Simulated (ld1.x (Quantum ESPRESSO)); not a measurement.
**A TM potential for Sn, from input to tests**

Do these settings give a usable potential? It is generated, then checked for transferability, scattering, ghosts and hardness.

The numbers are computed with ld1.x (Quantum ESPRESSO) 7.5 (PBEsol, scalar-relativistic, spin-unpolarised reference atom).

## Step 1: The design

The settings as typed:

```json
{
 "element": "tin (Sn, Z = 50)",
 "type": "norm-conserving Troullier–Martins (Kleinman–Bylander form)",
 "frozen core": "[Kr]",
 "valence charge": "14",
 "reference configuration": "4d10 5s2 5p2",
 "partial waves": "5s (bound): rc 2.05 bohr; 5p (bound): rc 2.15 bohr; 4d (bound): rc 0.95 bohr; 4f channel at 0.35 Ry: rc 2.25 bohr",
 "local potential": "all-electron potential smoothed inside 0.70 bohr (lloc = -1)",
 "core correction": "not asked for"
}
```

An earlier all-electron run gives the scale for the radii.

All-electron outer shells of the reference configuration (PBEsol, scalar-relativistic, ld1.x):

```json
{"shell": "4s", "level (eV)": "-133.74", "outermost node (bohr)": "0.40", "outermost maximum (bohr)": "0.74"}
{"shell": "4p", "level (eV)": "-89.56", "outermost node (bohr)": "0.41", "outermost maximum (bohr)": "0.79"}
{"shell": "4d", "level (eV)": "-25.79", "outermost node (bohr)": "0.39", "outermost maximum (bohr)": "0.88"}
{"shell": "5s", "level (eV)": "-10.59", "outermost node (bohr)": "0.98", "outermost maximum (bohr)": "2.01"}
{"shell": "5p", "level (eV)": "-3.71", "outermost node (bohr)": "1.09", "outermost maximum (bohr)": "2.55"}
```

## Step 2: Generating the potential

Sn.in reads:

```
 &input
   title='Sn', zed=50., rel=1, dft='PBESOL', iswitch=3,
   config='[Kr] 4d10 4f-2 5s2 5p2',
   nld=4, rlderiv=2.45, eminld=-4.0, emaxld=5.0, deld=0.02
 /
 &inputp
   pseudotype=2, tm=.true., lloc=-1, rcloc=0.70,
   nlcc=.false.,
   file_pseudopw='Sn.UPF', file_wfcaegen='ae.wfc', file_wfcncgen='nc.wfc', file_beta='beta', file_chi='chi'
 /
4
5S  1  0   2.00   0.00  2.05  2.05  0.0
5P  2  1   2.00   0.00  2.15  2.15  0.0
4D  3  2  10.00   0.00  0.95  0.95  0.0
4F  4  3  -2.00   0.35  2.25  2.25  0.0
 &test
   configts(1)='4d10 5s2 5p2'
 /
```

The run is started by

```bash
$ ld1.x < Sn.in > Sn.out
```

The output, Sn.out (without the banner and most projector matrices):

```text
     Program LD1 v.7.5
     --------------------------- All-electron run ----------------------------

     Sn
     scalar relativistic calculation

     atomic number is 50.00
     dft =PBESOL   lsd =0 sic =0 latt =0  beta=0.20 tr2=1.0E-14
     Exchange-correlation= PBESOL
                           (   1   4  10   8   0   0   0)
     mesh =1243 r(mesh) = 100.78374 a.u. xmin = -7.00 dx = 0.01250
     1 Ry =  13.60569312 eV, c = 137.03599908

     n l     nl                  e(Ry)          e(Ha)          e(eV)
     1 0     1S 1( 2.00)     -2131.3869     -1065.6934    -28998.9959
     2 0     2S 1( 2.00)      -321.7812      -160.8906     -4378.0568
     2 1     2P 1( 6.00)      -288.9123      -144.4562     -3930.8524
     3 0     3S 1( 2.00)       -62.0766       -31.0383      -844.5950
     3 1     3P 1( 6.00)       -51.3374       -25.6687      -698.4806
     4 0     4S 1( 2.00)        -9.8300        -4.9150      -133.7441
     4 1     4P 1( 6.00)        -6.5828        -3.2914       -89.5638
     3 2     3D 1(10.00)       -34.7934       -17.3967      -473.3884
     4 2     4D 1(10.00)        -1.8957        -0.9478       -25.7922
     5 0     5S 1( 2.00)        -0.7787        -0.3894       -10.5950
     5 1     5P 1( 2.00)        -0.2726        -0.1363        -3.7085

     final scf error:  4.6E-15 reached in  32 iterations

     Etot =  -12348.908598 Ry,   -6174.454299 Ha, -168015.460795 eV

     Ekin =   12892.427417 Ry,    6446.213708 Ha,  175410.411044 eV
     Encl =  -29868.088921 Ry,  -14934.044460 Ha, -406376.052026 eV
     Eh   =    4950.728466 Ry,    2475.364233 Ha,   67358.092245 eV
     Exc  =    -323.975561 Ry,    -161.987780 Ha,   -4407.912059 eV

     normalization and overlap integrals

     s(1S/1S) =  1.000000  <r> =   0.0291  <r2> =    0.0011  r(max) =   0.0188
     s(2S/2S) =  1.000000  <r> =   0.1256  <r2> =    0.0186  r(max) =   0.1068
     s(2P/2P) =  1.000000  <r> =   0.1096  <r2> =    0.0147  r(max) =   0.0853
     s(3S/3S) =  1.000000  <r> =   0.3396  <r2> =    0.1318  r(max) =   0.3090
     s(3P/3P) =  1.000000  <r> =   0.3379  <r2> =    0.1325  r(max) =   0.3013
     s(4S/4S) =  1.000000  <r> =   0.8185  <r2> =    0.7584  r(max) =   0.7412
     s(4P/4P) =  1.000000  <r> =   0.8860  <r2> =    0.8974  r(max) =   0.7890
     s(3D/3D) =  1.000000  <r> =   0.3147  <r2> =    0.1176  r(max) =   0.2498
     s(4D/4D) =  1.000000  <r> =   1.1000  <r2> =    1.4412  r(max) =   0.8829
     s(5S/5S) =  1.000000  <r> =   2.3928  <r2> =    6.5456  r(max) =   2.0147
     s(5P/5P) =  1.000000  <r> =   3.2290  <r2> =   12.2211  r(max) =   2.5548

     ------------------------ End of All-electron run ------------------------

     --------------------- Generating NC pseudopotential ---------------------

      Generating local potential from pseudized AE potential:
      Matching radius rcloc =   0.7000

      Local pseudo, rcloc= 0.696 Estimated cut-off energy=    50.44 Ry

      Wfc   5S  rcut= 2.040  Using Troullier-Martins method

      Wfc   5P  rcut= 2.145  Using Troullier-Martins method

      Wfc   4D  rcut= 0.940  Using Troullier-Martins method

      Wfc   4F  rcut= 2.255  Using Troullier-Martins method

     ------------------- End of pseudopotential generation -------------------

     [... the all-electron block is printed once more ...]


     Computing logarithmic derivative in   2.44549
     Message from routine run_pseudo:
     Warning: convergence not achieved
     Computing logarithmic derivative in   2.44549
     Computing the partial wave expansion
     R is outside the sphere for l=    0 j= 0.00
     R is outside the sphere for l=    1 j= 0.00
     R is outside the sphere for l=    2 j= 0.00
     R is outside the sphere for l=    3 j= 0.00

     ---------------------- Testing the pseudopotential ----------------------

     Sn
     scalar relativistic calculation

     atomic number is 50.00   valence charge is 14.00
     dft =PBESOL   lsd =0 sic =0 latt =0  beta=0.20 tr2=1.0E-14
     mesh =1243 r(mesh) = 100.78374 xmin = -7.00 dx = 0.01250

     n l     nl             e AE (Ry)        e PS (Ry)    De AE-PS (Ry)
     3 2     4D   1(10.00)       -1.89569       -1.89563       -0.00006
     1 0     5S   1( 2.00)       -0.77871       -0.77872        0.00000
     2 1     5P   1( 2.00)       -0.27257       -0.27257       -0.00000

     eps = 7.3E-11  iter =201

     Etot =  -12348.908598 Ry,   -6174.454299 Ha, -168015.460795 eV
     Etotps =  -135.688054 Ry,     -67.844027 Ha,   -1846.130023 eV

     Ekin =     102.887555 Ry,      51.443777 Ha,    1399.856493 eV
     Encl =    -367.692734 Ry,    -183.846367 Ha,   -5002.714498 eV
     Ehrt =     119.566408 Ry,      59.783204 Ha,    1626.783855 eV
     Ecxc =     -16.056059 Ry,      -8.028030 Ha,    -218.453816 eV
     Epseu=      25.606777 Ry,      12.803388 Ha,     348.397944 eV

     ---------------------- End of pseudopotential test ----------------------
```

It took 5.4 s on 1 thread, shared host. This counts the later configuration tests of the new file too.

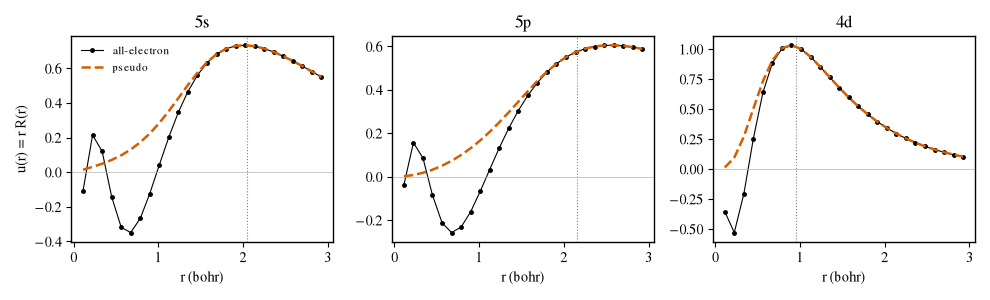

All-electron and pseudo partial waves (5s, 5p, 4d), with the matching radii dotted. The curves join 26 sampled radii, too few to resolve the innermost nodes.

## Step 3: Configuration tests

Sn.test.in reads:

```
 &input
   title='Sn', zed=50., rel=1, dft='PBESOL', iswitch=2,
   config='[Kr] 4d10 4f-2 5s2 5p2'
 /
 &test
   file_pseudo='Sn.UPF', nconf=8,
   configts(1)='4d10 5s2 5p2',
   configts(2)='4d10 5s2 5p1',
   configts(3)='4d10 5s2 5p0',
   configts(4)='4d10 5s1 5p0',
   configts(5)='4d10 5s1 5p3',
   configts(6)='4d9 5s2 5p3',
   configts(7)='4d10 5s0 5p0',
   configts(8)='4d10 5s1 5p2'
 /
```

The run is started by

```bash
$ ld1.x < Sn.test.in > Sn.test.out
```

Sn.test.out, the pseudopotential blocks, each with the warnings that came before it:

```text
     Warning: convergence not achieved
     ---------------------- Testing the pseudopotential ----------------------

     Sn
     scalar relativistic calculation

     atomic number is 50.00   valence charge is 14.00
     dft =PBESOL   lsd =0 sic =0 latt =0  beta=0.20 tr2=1.0E-14
     mesh =1243 r(mesh) = 100.78374 xmin = -7.00 dx = 0.01250

     n l     nl             e AE (Ry)        e PS (Ry)    De AE-PS (Ry)
     3 2     4D   1(10.00)       -1.89569       -1.89563       -0.00006
     1 0     5S   1( 2.00)       -0.77871       -0.77872        0.00000
     2 1     5P   1( 2.00)       -0.27257       -0.27257       -0.00000

     eps = 1.9E-11  iter =201

     Etot =  -12348.908598 Ry,   -6174.454299 Ha, -168015.460794 eV
     Etotps =  -135.688054 Ry,     -67.844027 Ha,   -1846.130023 eV

     Ekin =     102.887555 Ry,      51.443777 Ha,    1399.856493 eV
     Encl =    -367.692734 Ry,    -183.846367 Ha,   -5002.714498 eV
     Ehrt =     119.566408 Ry,      59.783204 Ha,    1626.783855 eV
     Ecxc =     -16.056059 Ry,      -8.028030 Ha,    -218.453816 eV
     Epseu=      25.606777 Ry,      12.803388 Ha,     348.397944 eV

     ---------------------- End of pseudopotential test ----------------------

     Warning: convergence not achieved
     ---------------------- Testing the pseudopotential ----------------------

     Sn
     [...]
     n l     nl             e AE (Ry)        e PS (Ry)    De AE-PS (Ry)
     3 2     4D   1(10.00)       -2.48306       -2.47933       -0.00372
     1 0     5S   1( 2.00)       -1.31446       -1.31405       -0.00040
     2 1     5P   1( 1.00)       -0.75583       -0.75577       -0.00007

     eps = 2.9E-13  iter =201

     Etot =  -12348.401615 Ry,   -6174.200807 Ha, -168008.562931 eV
     Etotps =  -135.181021 Ry,     -67.590511 Ha,   -1839.231493 eV
     dEtot_ae =       0.506984 Ry
     dEtot_ps =       0.507033 Ry,   Delta E=      -0.000049 Ry

     [...]
     ---------------------- End of pseudopotential test ----------------------

     Warning: convergence not achieved
     Warning: n=2, l=1 expected 0 nodes, found 1
     ---------------------- Testing the pseudopotential ----------------------

     Sn
     [...]
     n l     nl             e AE (Ry)        e PS (Ry)    De AE-PS (Ry)
     3 2     4D   1(10.00)       -3.17543       -3.16794       -0.00748  !
     1 0     5S   1( 2.00)       -1.92269       -1.92271        0.00002
     2 1     5P   1( 0.00)       -1.30750       -1.38963        0.08213  !

     eps = 2.4E-11  iter =201

     Etot =  -12347.374720 Ry,   -6173.687360 Ha, -167994.591314 eV
     Etotps =  -134.153554 Ry,     -67.076777 Ha,   -1825.252090 eV
     dEtot_ae =       1.533878 Ry
     dEtot_ps =       1.534500 Ry,   Delta E=      -0.000621 Ry

     [...]
     ---------------------- End of pseudopotential test ----------------------

     Warning: convergence not achieved
     ---------------------- Testing the pseudopotential ----------------------

     Sn
     [...]
     n l     nl             e AE (Ry)        e PS (Ry)    De AE-PS (Ry)
     3 2     4D   1(10.00)       -4.04674       -4.03271       -0.01403  !
     1 0     5S   1( 1.00)       -2.64305       -2.64161       -0.00143
     2 1     5P   1( 0.00)       -1.96311       -2.26979        0.30669  !

     eps = 7.3E-11  iter =201

     Etot =  -12345.095215 Ry,   -6172.547608 Ha, -167963.577076 eV
     Etotps =  -131.874120 Ry,     -65.937060 Ha,   -1794.238804 eV
     dEtot_ae =       3.813383 Ry
     dEtot_ps =       3.813934 Ry,   Delta E=      -0.000551 Ry

     [...]
     ---------------------- End of pseudopotential test ----------------------

     Warning: convergence not achieved
     ---------------------- Testing the pseudopotential ----------------------

     Sn
     [...]
     n l     nl             e AE (Ry)        e PS (Ry)    De AE-PS (Ry)
     3 2     4D   1(10.00)       -2.00453       -2.00350       -0.00102
     1 0     5S   1( 1.00)       -0.84256       -0.84202       -0.00053
     2 1     5P   1( 3.00)       -0.31868       -0.31836       -0.00032

     eps = 2.0E-11  iter =201

     Etot =  -12348.393493 Ry,   -6174.196746 Ha, -168008.452423 eV
     Etotps =  -135.172978 Ry,     -67.586489 Ha,   -1839.122060 eV
     dEtot_ae =       0.515106 Ry
     dEtot_ps =       0.515076 Ry,   Delta E=       0.000030 Ry

     [...]
     ---------------------- End of pseudopotential test ----------------------

     Warning: convergence not achieved
     Warning: n=1, l=0 expected 0 nodes, found 1
     ---------------------- Testing the pseudopotential ----------------------

     Sn
     [...]
     n l     nl             e AE (Ry)        e PS (Ry)    De AE-PS (Ry)
     3 2     4D   1( 9.00)       -2.31787       -4.44194        2.12406  !
     1 0     5S   1( 2.00)       -0.92076       -2.79535        1.87459  !
     2 1     5P   1( 3.00)       -0.35327       -0.35327        0.00000

     eps = 2.7E-11  iter =201

     Etot =  -12347.115254 Ry,   -6173.557627 Ha, -167991.061098 eV
     Etotps =  -131.417077 Ry,     -65.708538 Ha,   -1788.020415 eV
     dEtot_ae =       1.793345 Ry
     dEtot_ps =       4.270977 Ry,   Delta E=      -2.477633 Ry

     [...]
     ---------------------- End of pseudopotential test ----------------------

     ---------------------- Testing the pseudopotential ----------------------

     Sn
     [...]
     n l     nl             e AE (Ry)        e PS (Ry)    De AE-PS (Ry)
     3 2     4D   1(10.00)       -4.97279       -4.94874       -0.02406  !
     1 0     5S   1( 0.00)       -3.39630       -3.38911       -0.00719  !
     2 1     5P   1( 0.00)       -2.65296       -3.20583        0.55286  !

     eps = 7.9E-15  iter =  9

     Etot =  -12342.078515 Ry,   -6171.039257 Ha, -167922.532771 eV
     Etotps =  -128.860718 Ry,     -64.430359 Ha,   -1753.239389 eV
     dEtot_ae =       6.830084 Ry
     dEtot_ps =       6.827336 Ry,   Delta E=       0.002748 Ry

     [...]
     ---------------------- End of pseudopotential test ----------------------

     Warning: convergence not achieved
     ---------------------- Testing the pseudopotential ----------------------

     Sn
     [...]
     n l     nl             e AE (Ry)        e PS (Ry)    De AE-PS (Ry)
     3 2     4D   1(10.00)       -2.59142       -4.03271        1.44130  !
     1 0     5S   1( 1.00)       -1.37992       -2.64161        1.26169  !
     2 1     5P   1( 2.00)       -0.80856       -0.80856        0.00000

     eps = 5.4E-12  iter =201

     Etot =  -12347.836621 Ry,   -6173.918311 Ha, -168000.875800 eV
     Etotps =  -133.491249 Ry,     -66.745624 Ha,   -1816.240966 eV
     dEtot_ae =       1.071977 Ry
     dEtot_ps =       2.196805 Ry,   Delta E=      -1.124828 Ry

     [...]
     ---------------------- End of pseudopotential test ----------------------
```

2 tests gave no usable energy difference (4d9 5s2 5p3; 4d10 5s1 5p2).

Energies count from the reference configuration 4d10 5s2 5p2; the error is all-electron less pseudo. A star marks tests that logged a warning.

| valence configuration | charge | ΔE all-electron (eV) | error AE − PS (meV) |
| --- | --- | --- | --- |
| 4d10 5s2 5p1 * | +1 | 6.898 | -0.7 |
| 4d10 5s2 5p0 * | +2 | 20.869 | -8.4 |
| 4d10 5s1 5p0 * | +3 | 51.884 | -7.5 |
| 4d10 5s1 5p3 * | 0 | 7.008 | +0.4 |
| 4d10 5s0 5p0 | +4 | 92.928 | +37 |

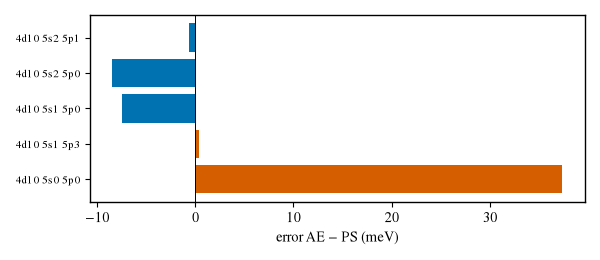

Error of the potential in each test configuration.

## Step 4: Does it scatter like the atom?

Taken from the files of the generation run. The phase is arctan(r·u′/u) with u = r·R, unwrapped, with energies in Ry. A pole is an energy at which the radial function vanishes at the test radius. The pseudo phase is shifted by a multiple of π to meet the all-electron one at the reference energy. Levels narrower than the energy grid can be missing from the poles. The last column is the largest difference on the grid between −1 and +1 Ry.

| channel | radius (bohr) | reference (Ry) | poles AE | poles PS | window around the reference with phases within 0.05 rad (Ry) | largest difference near zero (rad) |
| --- | --- | --- | --- | --- | --- | --- |
| s | 2.44 | -0.78 | 1.11 | 1.09 | below 3.9 | 0.002 |
| p | 2.44 | -0.27 | 2.52 | 1.75, 4.40 | below 1.3 | 0.030 |
| d | 2.44 | -1.90 | -1.78 | -1.78, 4.96 | the whole range | 0.004 |
| f | 2.44 | 0.35 | 3.04 | 3.26, 4.79 | below 1.7 | 0.000 |

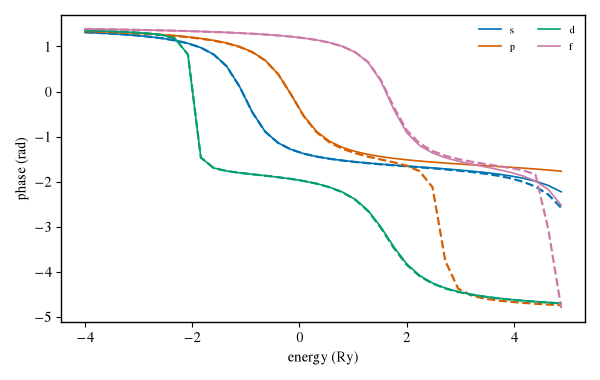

Phases by channel: all-electron solid, pseudo dashed.

## Step 5: Plane-wave convergence, by spherical Bessel functions

A separate test, outside the generator: the pseudo-atom's Hamiltonian at the reference potential is diagonalised in spherical Bessel functions j_l(qr) that vanish at 20 bohr, with q² up to the cutoff.

All-electron valence levels (Ry): 5s -0.7787, 5p -0.2726, 4d -1.8957. The lowest levels of each channel (Ry) by cutoff; the last column sums, over occupied levels, occupation times the distance from the level at 400 Ry. A positive value is a state of the box, at any cutoff.

```tsv
cutoff (Ry)	s #1	s #2	s #3	p #1	p #2	d #1	f #1	Σ f·Δε (mRy)
8	-6.5502	-0.7639	-0.0265	-0.2695	0.0249	-0.0303	0.1056	18689.4
15	-18.1912	-0.7720	-0.0281	-0.3610	-0.2561	-0.3628	0.1056	15374.9
21	-27.8847	-0.7761	-0.0282	-3.9294	-0.2721	-0.8046	0.1056	10916.3
35	-39.1566	-0.7786	-0.0282	-12.0523	-0.2725	-1.4511	0.1056	4445.0
50	-45.9922	-0.7787	-0.0288	-17.0001	-0.2726	-1.7760	0.1056	1196.2
60	-48.3175	-0.7787	-0.0403	-19.2886	-0.2726	-1.8412	0.1056	544.0
90	-52.1307	-3.0311	-0.7787	-23.5428	-0.2726	-1.8907	0.1056	49.1
120	-53.4042	-4.7462	-0.7787	-25.3439	-0.2726	-1.8949	0.1056	7.6
160	-53.9483	-5.8084	-0.7787	-26.0912	-0.2726	-1.8955	0.1056	1.1
180	-54.0350	-6.0335	-0.7787	-26.2012	-0.2726	-1.8956	0.1056	0.6
230	-54.1022	-6.2438	-0.7787	-26.3285	-0.2726	-1.8956	0.1056	0.5
400	-54.1167	-6.3023	-0.7787	-26.3534	-0.2726	-1.8956	0.1056	0.0
```

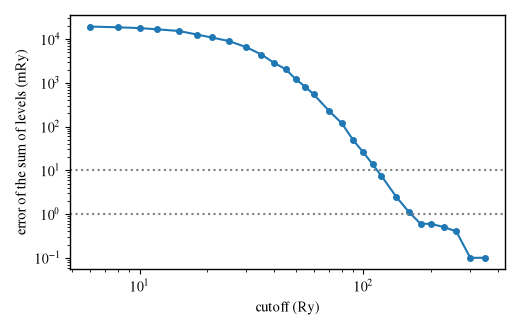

Occupation-weighted error of the valence levels against the cutoff; the dotted lines mark 10 and 1 mRy.

The sum stays within 10 mRy from 120 Ry and within 1 mRy from 180 Ry. The sum leaves out empty levels, which can need more. Ghost test: ghost states, bound below the all-electron valence or empty levels of the same l: s at -736.3 eV, p at -358.6 eV, s at -85.7 eV.

## Step 6: What came out

| quantity | value |
| --- | --- |
| cutoffs for 10 and 1 mRy, occupied levels | 120 Ry and 180 Ry |
| bound ghosts | s at -736.29 eV, p at -358.56 eV, s at -85.75 eV |
| largest test error (AE − PS) | +37 meV, for 4d10 5s0 5p0 (2 tests unsolved) |
| largest phase difference near zero energy, channels read | 0.030 rad |

What this shows: A bound ghost (s, p) makes it unfit for use: electrons can fall into a state that the atom doesn't have. By total energies transferability is fair where solved: the largest error is 37 meV on 92.9 eV, for 4d10 5s0 5p0. That test lies far up in energy; among those under 40 eV, nearer to bonding, the largest error is 8.4 meV. Of the tests 2 gave no usable energy difference, which is a warning in itself. It counts as hard, with 120 Ry needed at the looser tolerance. The slowest level is 4d: taken alone it needs 120 Ry to come within 1 mRy, against 30 Ry for 5s. Near zero energy the largest phase difference among the channels read is 0.03 rad, in the p channel. The pseudo curves have a pole with no partner nearby in the atom's: p at 1.75 Ry. At positive energy that is a spurious or a displaced resonance.
